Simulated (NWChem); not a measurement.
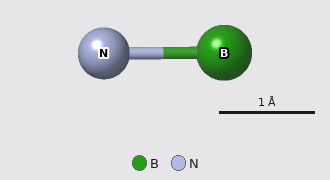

**Figure 1.** The structure as given in the input (ball-and-stick view, seen at a tilt).

## Property calculation of BN (part 1 of 4)

The run: property calculation of BN (boron nitride), multiplicity 3. Method and program: G96LYP/cc-pVDZ-DK, UKS, sfX2C (NWChem 7.3.0).

The geometry comes from this level: GFN2-xTB.

**The input**
```
start bn
title "BN G96LYP"
memory 2200 mb
charge 0
geometry noautosym nocenter noautoz
 B      0.000000     0.000000     0.000000
 N      0.000000     0.000000     1.268430
end
basis spherical
 * library cc-pVDZ-DK
end
relativistic
 x2c on
end
dft
 xc gill96 lyp
 mult 3
 grid fine
 convergence lshift 0.5 damp 70 ncydp 30 rabuck 15
 direct
 iterations 100
 mulliken
 print medium
end
property
 electrondensity
 octupole
 moldenfile
 molden_norm janpa
end
task dft property
```

Hardware: 1 thread of Intel Xeon @ 2.50GHz (Skylake/Cascade Lake), 16 GiB of memory available, shared host.

Launch command:
```bash
nwchem bn.nw > bn.out
```

**Log**
```
Northwest Computational Chemistry Package (NWChem) 7.3.0
             --------------------------------------------------------

           Job information
           ---------------

    nwchem branch   = 7.3.0
    use scalapack   = T
    input           = bn.nw
    prefix          = bn.
    data base       = ./bn.db
    status          = startup
    nproc           =        1

           Memory information
           ------------------

    heap     =     72089600 doubles =      550.0 Mbytes
    stack    =     72089597 doubles =      550.0 Mbytes
    global   =    144179200 doubles =     1100.0 Mbytes (distinct from heap & stack)
    total    =    288358397 doubles =     2200.0 Mbytes
    verify   = yes
    hardfail = no

           Directory information
           ---------------------

  0 permanent = .
  0 scratch   = .

                                NWChem Input Module
                                -------------------

                                     BN G96LYP
                                     ---------

 Scaling coordinates for geometry "geometry" by  1.889725989
 (inverse scale =  0.529177249)

                             Geometry "geometry" -> ""
                             -------------------------

 Output coordinates in angstroms (scale by  1.889725989 to convert to a.u.)

  No.       Tag          Charge          X              Y              Z
 ---- ---------------- ---------- -------------- -------------- --------------
    1 B                    5.0000     0.00000000     0.00000000     0.00000000
    2 N                    7.0000     0.00000000     0.00000000     1.26843000

      Atomic Mass
      -----------

      B                 11.009310
      N                 14.003070

 Effective nuclear repulsion energy (a.u.)      14.6016758631

            Nuclear Dipole moment (a.u.)
            ----------------------------
        X                 Y               Z
 ---------------- ---------------- ----------------
     0.0000000000     0.0000000000    16.7788959499

            XYZ format geometry
            -------------------
     2
 geometry
 B                     0.00000000     0.00000000     0.00000000
 N                     0.00000000     0.00000000     1.26843000

 ==============================================================================
                                internuclear distances
 ------------------------------------------------------------------------------
       center one      |      center two      | atomic units |  angstroms
 ------------------------------------------------------------------------------
    2 N                |   1 B                |     2.39699  |     1.26843
 ------------------------------------------------------------------------------
                         number of included internuclear distances:          1
 ==============================================================================

 Summary of "ao basis" -> "" (spherical)
 ------------------------------------------------------------------------------
       Tag                 Description            Shells   Functions and Types
 ---------------- ------------------------------  ------  ---------------------
 *                         cc-pVDZ-DK                 on all atoms

                              NWChem Property Module
                              ----------------------

                                     BN G96LYP

  itol2e modified to match energy
  convergence criterion.

                                 NWChem DFT Module
                                 -----------------

                                     BN G96LYP

                      Basis "ao basis" -> "ao basis" (spherical)
                      -----
  [basis functions not shown]

 Summary of "ao basis" -> "ao basis" (spherical)
 ------------------------------------------------------------------------------
       Tag                 Description            Shells   Functions and Types
 ---------------- ------------------------------  ------  ---------------------
 B                         cc-pVDZ-DK                6       14   3s2p1d
 N                         cc-pVDZ-DK                6       14   3s2p1d

 Summary of "ao basis" -> "ao basis" (spherical)
 ------------------------------------------------------------------------------
       Tag                 Description            Shells   Functions and Types
 ---------------- ------------------------------  ------  ---------------------
 B                         cc-pVDZ-DK                6       14   3s2p1d
 N                         cc-pVDZ-DK                6       14   3s2p1d

  Caching 1-el integrals
  itol2e modified to match energy
  convergence criterion.

            General Information
            -------------------
          SCF calculation type: DFT
          Wavefunction type:  spin polarized.
          No. of atoms     :     2
          No. of electrons :    12
           Alpha electrons :     7
            Beta electrons :     5
          Charge           :     0
          Spin multiplicity:     3
          Use of symmetry is: off; symmetry adaption is: off
          Maximum number of iterations: 100
          This is a Direct SCF calculation.
          AO basis - number of functions:    28
                     number of shells:    12
          Convergence on energy requested:  1.00D-07
          Convergence on density requested:  1.00D-05
          Convergence on gradient requested:  5.00D-04

              XC Information
              --------------
                   Gill 1996   Exchange Functional  1.000
              Lee-Yang-Parr Correlation Functional  1.000

             Grid Information
             ----------------
          Grid used for XC integration:  fine
          Radial quadrature: Mura-Knowles
          Angular quadrature: Lebedev.
          Tag              B.-S. Rad. Rad. Pts. Rad. Cut. Ang. Pts.
          ---              ---------- --------- --------- ---------
          B                   0.85       70           6.0       590
          N                   0.65       70           7.0       590
          Grid pruning is: on
          Number of quadrature shells:   140
          Spatial weights used:  Erf1

          Convergence Information
          -----------------------
          Convergence aids based upon iterative change in
          total energy or number of iterations.
          Levelshifting, if invoked, occurs when the
          HOMO/LUMO gap drops below (HL_TOL):  1.00D-02
          DIIS, if invoked, will attempt to extrapolate
          using up to (NFOCK): 10 stored Fock matrices.

                    Damping(70%)  Levelshifting(0.5)       DIIS
                  --------------- ------------------- ---------------
          dE  on:    start            ASAP                start
          dE off:   30 iters        100 iters           100 iters

          Smearing applied:  0.10D-02 (hartree)

      Screening Tolerance Information
      -------------------------------
          Density screening/tol_rho:  1.00D-11
          AO Gaussian exp screening on grid/accAOfunc:  16
          CD Gaussian exp screening on grid/accCDfunc:  20
          XC Gaussian exp screening on grid/accXCfunc:  20
          Schwarz screening/accCoul:  1.00D-08

 dft: using X2C

      Superposition of Atomic Density Guess
      -------------------------------------

 Sum of atomic energies:         -78.83062038
 allocating g_x2c                   28
 calling calc_x2c_1e_scalar
 entering x2c_1e_scalar
 x2c_1e_scalar: nu, nc =                   52                   28
 x2c INFO: the operator will be calculated in an
  uncontracted auxiliary basis
 x2c_1e_scalar: T,V,S done
 x2c_1e_scalar: u2c mem done
 x2c_1e_scalar: u2c done
 x2c_1e_scalar: dens c2u start
 x2c_1e_scalar: dens c2u step1
 x2c_1e_scalar: dens c2u done
 g_densu, g_dens(1) =                  -998                 -993
 x2c_1e_scalar: debug S:
 x2c_1e_scalar: tr(P * S) :    0.1200000E+02
 x2c_1e_scalar: debug T:
 x2c_1e_scalar: tr(P * T) :    0.7909754E+02
 x2c_1e_scalar: debug V:
 x2c_1e_scalar: tr(P * V) :   -0.2138125E+03
 x2c_1e_scalar: 1e energy :   -0.1347149E+03
 x2c_1e_scalar: calculating analytic p.Vp integrals
 x2c_1e_scalar: skipping numerical W integrals
 calling ga_pdsygv replacement sequence of routines
 calling ga_solve
 info from ga_solve:                    1
 largest element in A'X'-B':    1.3322676295501878E-015
 x2c_1e_scalar: u2c trafo of result
 leaving x2c_1e_scalar

      Superposition of Atomic Density Guess
      -------------------------------------

 Sum of atomic energies:         -78.83062038

      Non-variational initial energy
      ------------------------------

 Total energy =     -79.021893
 1-e energy   =    -134.714916
 2-e energy   =      41.091347
 HOMO         =      -0.357416
 LUMO         =      -0.217555

   Time after variat. SCF:      0.2

     ---------------------------------------------
      Total Density - Mulliken Population Analysis
     ---------------------------------------------

    Atom       Charge   Shell Charges
 -----------   ------   -------------------------------------------------------
    1 B    5     4.66   2.00  0.75  0.70  0.82  0.30  0.09
    2 N    7     7.34   2.00  0.90  0.81  2.15  1.46  0.02

     --------------------------------------------
      Spin Density - Mulliken Population Analysis
     --------------------------------------------

    Atom       Charge   Shell Charges
 -----------   ------   -------------------------------------------------------
    1 B    5     0.99   0.00  0.09  0.36  0.41  0.12  0.02
    2 N    7     1.01  -0.00  0.00 -0.00  0.63  0.37  0.00
   Time prior to 1st pass:      0.2

 Grid_pts file          = ./bn.gridpts.0
 Record size in doubles =  12289        No. of grid_pts per rec  =   3070
 Max. records in memory =     31        Max. recs in file   = *********

 sigma=  0.75D-05 eFermi= -0.16309 T*S=  0.00E+00 nel(1)=    7.00 nel(2)=    5.00

           Memory utilization after 1st SCF pass:
           Heap Space remaining (MW):       38.15            38151304
          Stack Space remaining (MW):       72.09            72089196

   convergence    iter        energy       DeltaE   RMS-Dens  Diis-err    time
 ---------------- ----- ----------------- --------- --------- ---------  ------
 d=70,ls=0.0,diis     1    -79.3773724835 -9.40D+01  2.23D-02  7.52D-02     0.4
                                                     2.06D-02  4.66D-02
 sigma=  0.35D-05 eFermi= -0.08382 T*S=  0.00E+00 nel(1)=    7.00 nel(2)=    5.00

 d=70,ls=0.0,diis     2    -79.3765259573  8.47D-04  8.41D-03  3.51D-02     0.6
                                                     1.08D-02  2.47D-02
 sigma=  0.98D-06 eFermi= -0.14959 T*S=  0.00E+00 nel(1)=    7.00 nel(2)=    5.00

 d=70,ls=0.0,diis     3    -79.3955763925 -1.91D-02  4.47D-03  9.82D-03     0.7
                                                     6.35D-03  7.14D-03
 sigma=  0.50D-06 eFermi= -0.15406 T*S=  0.00E+00 nel(1)=    7.00 nel(2)=    5.00

 d=70,ls=0.0,diis     4    -79.4058461339 -1.03D-02  4.05D-03  4.98D-03     0.9
                                                     4.28D-03  3.32D-03
 sigma=  0.26D-06 eFermi= -0.14962 T*S=  0.00E+00 nel(1)=    7.00 nel(2)=    5.00

 d=70,ls=0.0,diis     5    -79.4130329619 -7.19D-03  3.45D-03  2.64D-03     1.1
                                                     3.07D-03  1.68D-03
 sigma=  0.13D-06 eFermi= -0.14949 T*S=  0.00E+00 nel(1)=    7.00 nel(2)=    5.00

  Resetting Diis
 d=70,ls=0.0,diis     6    -79.4181462185 -5.11D-03  2.45D-03  1.28D-03     1.3
                                                     2.22D-03  8.25D-04
 sigma=  0.62D-07 eFermi= -0.15489 T*S=  0.00E+00 nel(1)=    7.00 nel(2)=    5.00

 d=70,ls=0.0,diis     7    -79.4217805394 -3.63D-03  1.64D-03  6.19D-04     1.4
                                                     1.32D-03  4.06D-04
 sigma=  0.30D-07 eFermi= -0.14911 T*S=  0.00E+00 nel(1)=    7.00 nel(2)=    5.00

 d=70,ls=0.0,diis     8    -79.4243657239 -2.59D-03  1.04D-03  3.00D-04     1.6
                                                     1.21D-03  2.02D-04
 sigma=  0.17D-07 eFermi= -0.14881 T*S=  0.00E+00 nel(1)=    7.00 nel(2)=    5.00

 d=70,ls=0.0,diis     9    -79.4261832556 -1.82D-03  9.53D-04  1.65D-04     1.8
                                                     8.29D-04  1.04D-04
 d=70,ls=0.0,diis    10    -79.4274674363 -1.28D-03  6.10D-04  7.43D-05     1.9
                                                     6.98D-04  5.28D-05
 d=70,ls=0.0,diis    11    -79.4283757428 -9.08D-04  4.71D-04  3.72D-05     2.1
                                                     5.64D-04  2.63D-05
 d=70,ls=0.0,diis    12    -79.4290144520 -6.39D-04  3.45D-04  1.84D-05     2.3
                                                     4.12D-04  1.30D-05
 d=70,ls=0.0,diis    13    -79.4294641865 -4.50D-04  2.42D-04  8.96D-06     2.5
                                                     2.93D-04  6.43D-06
 d=70,ls=0.0,diis    14    -79.4297806457 -3.16D-04  1.71D-04  4.38D-06     2.7
                                                     2.10D-04  3.17D-06
 d=70,ls=0.0,diis    15    -79.4300030066 -2.22D-04  1.20D-04  2.14D-06     2.8
                                                     1.49D-04  1.56D-06
 d=70,ls=0.0,diis    16    -79.4301590985 -1.56D-04  8.38D-05  1.05D-06     3.0
                                                     1.05D-04  7.67D-07
 d=70,ls=0.0,diis    17    -79.4302685858 -1.09D-04  5.88D-05  5.13D-07     3.2
                                                     7.40D-05  3.77D-07
 d=70,ls=0.0,diis    18    -79.4303453374 -7.68D-05  4.11D-05  2.51D-07     3.4
                                                     5.17D-05  1.84D-07
 d=70,ls=0.0,diis    19    -79.4303991192 -5.38D-05  2.88D-05  1.23D-07     3.6
                                                     3.63D-05  9.04D-08
  Singularity in Pulay matrix. Error and Fock matrices removed.
  Singularity in Pulay matrix. Error and Fock matrices removed.
  Singularity in Pulay matrix. Error and Fock matrices removed.
  Singularity in Pulay matrix. Error and Fock matrices removed.
  Singularity in Pulay matrix. Error and Fock matrices removed.
 d=70,ls=0.0,diis    20    -79.4304367937 -3.77D-05  2.02D-05  6.03D-08     3.8
                                                     2.54D-05  4.43D-08
  Singularity in Pulay matrix. Error and Fock matrices removed.
  Singularity in Pulay matrix. Error and Fock matrices removed.
 d=70,ls=0.0,diis    21    -79.4304631794 -2.64D-05  1.41D-05  2.96D-08     3.9
                                                     1.78D-05  2.17D-08
  Singularity in Pulay matrix. Error and Fock matrices removed.
  Singularity in Pulay matrix. Error and Fock matrices removed.
  Singularity in Pulay matrix. Error and Fock matrices removed.
 d=70,ls=0.0,diis    22    -79.4304816561 -1.85D-05  9.88D-06  1.45D-08     4.1
                                                     1.24D-05  1.06D-08
 d=70,ls=0.0,diis    23    -79.4304945930 -1.29D-05  6.92D-06  7.09D-09     4.3
                                                     8.71D-06  5.21D-09
  Singularity in Pulay matrix. Error and Fock matrices removed.
  Singularity in Pulay matrix. Error and Fock matrices removed.
 d=70,ls=0.0,diis    24    -79.4305036504 -9.06D-06  4.84D-06  3.48D-09     4.5
                                                     6.11D-06  2.56D-09
  Singularity in Pulay matrix. Error and Fock matrices removed.
 d=70,ls=0.0,diis    25    -79.4305099914 -6.34D-06  3.39D-06  1.70D-09     4.7
                                                     4.28D-06  1.25D-09
 d=70,ls=0.0,diis    26    -79.4305144305 -4.44D-06  2.37D-06  8.35D-10     4.8
                                                     2.99D-06  6.14D-10
  Singularity in Pulay matrix. Error and Fock matrices removed.
 d=70,ls=0.0,diis    27    -79.4305175381 -3.11D-06  1.66D-06  4.09D-10     5.0
                                                     2.10D-06  3.01D-10
  Singularity in Pulay matrix. Error and Fock matrices removed.
  Singularity in Pulay matrix. Error and Fock matrices removed.
 d=70,ls=0.0,diis    28    -79.4305197134 -2.18D-06  1.16D-06  2.00D-10     5.2
                                                     1.47D-06  1.47D-10
  Singularity in Pulay matrix. Error and Fock matrices removed.
 d=70,ls=0.0,diis    29    -79.4305212362 -1.52D-06  8.13D-07  9.82D-11     5.4
                                                     1.03D-06  7.23D-11
 d=70,ls=0.0,diis    30    -79.4305223022 -1.07D-06  5.71D-07  4.82D-11     5.5
                                                     7.21D-07  3.54D-11
  Singularity in Pulay matrix. Error and Fock matrices removed.
  Singularity in Pulay matrix. Error and Fock matrices removed.
 d= 0,ls=0.0,diis    31    -79.4305230484 -7.46D-07  4.00D-07  2.36D-11     5.7
                                                     5.07D-07  1.73D-11
  Singularity in Pulay matrix. Error and Fock matrices removed.
```

Run time: the NWChem run behind this (2 atoms in its input) needed 7.2 s (wall time) on one thread of Intel Xeon Platinum 8259CL (Skylake/Cascade Lake). The machine was shared with other jobs.
